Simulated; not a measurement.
# NaCl (amorphous cell): what the fields show

```
Na Cl
1.0
     9.18015    0.01014   -0.36636
     0.01014    8.55331   -0.30311
    -0.36636   -0.30311    9.19548
Na Cl
12 12
Cartesian
  8.4720 3.6378 1.9382
  3.0351 7.1320 5.9998
  6.9209 5.8977 2.5964
  3.4825 3.6448 0.8904
  1.8273 7.0231 2.6793
  -0.0056 1.6671 5.0489
  5.6064 0.7437 0.1143
  7.0884 7.4201 6.1136
  5.3124 3.8034 7.0173
  0.1157 4.8482 7.5788
  5.6025 2.6380 4.6143
  -0.0248 1.0249 9.0817
  7.4097 1.3560 6.9837
  2.9685 4.5995 7.7461
  2.1301 3.3261 4.6464
  7.3222 4.3406 4.7792
  6.5243 5.3771 8.6118
  4.1287 1.5675 6.9128
  1.1267 5.4465 1.0919
  0.6562 7.2263 6.3856
  4.7836 7.2355 4.1362
  2.9273 1.0122 1.1102
  5.7234 3.0493 1.6883
  8.4534 0.0951 2.4240
```

Not relaxed (largest force 1.7 eV/Å).

The calculation used DFT PBE, scalar-relativistic, plane waves, PAW.

In a PAW calculation such maps are meaningful between the atoms, not at the nuclei.

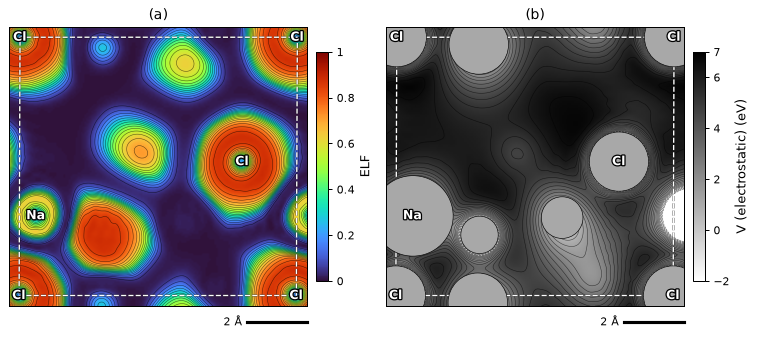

Figure 1. (a) electron localisation function; (b) electrostatic potential (local pseudopotential plus Hartree) felt by an electron on the (001) plane of the calculation cell. Grey discs cover the atomic cores in the potential map.

### Describe what can be read from this map.

The section cuts through Na and Cl sites. Atoms just off the plane (Na, 0.9 Å away and Cl, 0.8 Å away) can leave unmarked features too. Na–Cl (2.70 Å): the ELF peaks at about 0.90 in the valence shell of Cl, 0.8 Å from its nucleus, and falls to about 0 next to Na (a closed-shell, largely ionic contact). The features right at Na lie inside the PAW spheres, where the map follows smoothed inner orbitals and isn't to be read closely. Outside the cores the potential energy rises away from the atoms and is highest about 1.7 Å from the nearest atoms; its zero is arbitrary.

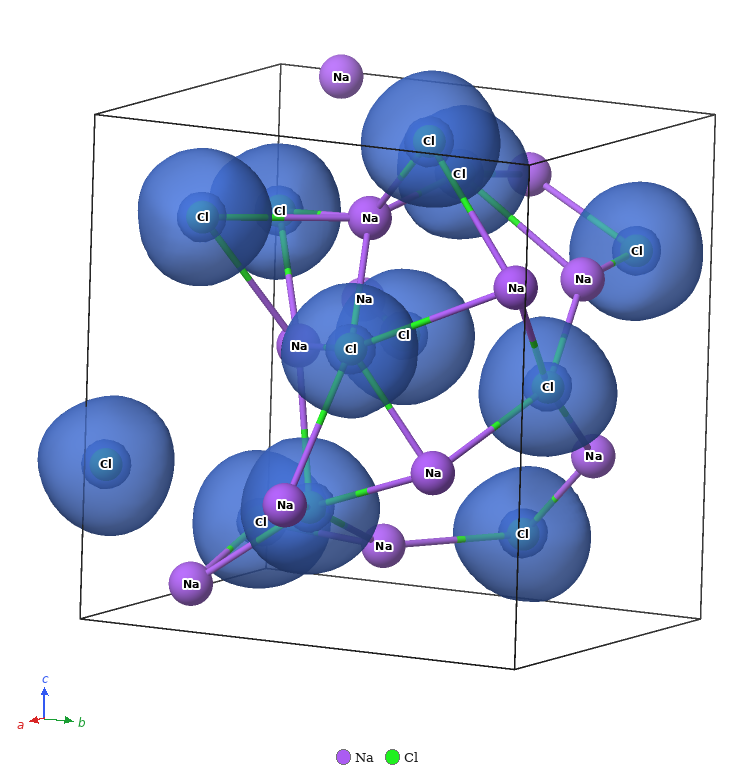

Figure 2. Isosurface of the ELF at 0.75 (blue), seen slightly off an axis. Core shells and regions of very low density are left out. Sticks mark near contacts.

### Identify the bonds, lone pairs and shells in this picture.

The surface consists of twelve regions wrapped around Cl (the valence shell of each), counted in one cell of 24 atoms. Regions shared between cells count once. Profiles from the grid: Na–Cl (2.34 Å): the ELF peaks at about 0.90 in the valence shell of Cl, 0.8 Å from its nucleus, and falls to about 0.05 next to Na (a largely ionic contact). Na–Cl (2.41 Å): the ELF peaks at about 0.85 in the valence shell of Cl, 0.9 Å from its nucleus, and falls to about 0 next to Na; a closed-shell, largely ionic contact.

### Does the calculation give a band gap?

It is gapped, with a Kohn–Sham gap of 2.3 eV on the k-point mesh (the band edges may lie off the mesh, which would make the gap smaller).

The PBE single point behind this (24 atoms in its input) took 54 s of wall time on 2 threads of Arm Neoverse V1, with a peak memory of 1.3 GiB. Command: `dft run input.yaml --threads 2 --pin off --max-ram 5120MiB --backend cpu --events-out ev --progress --plain --runs-dir out`. The host was shared, and the program was a development build.
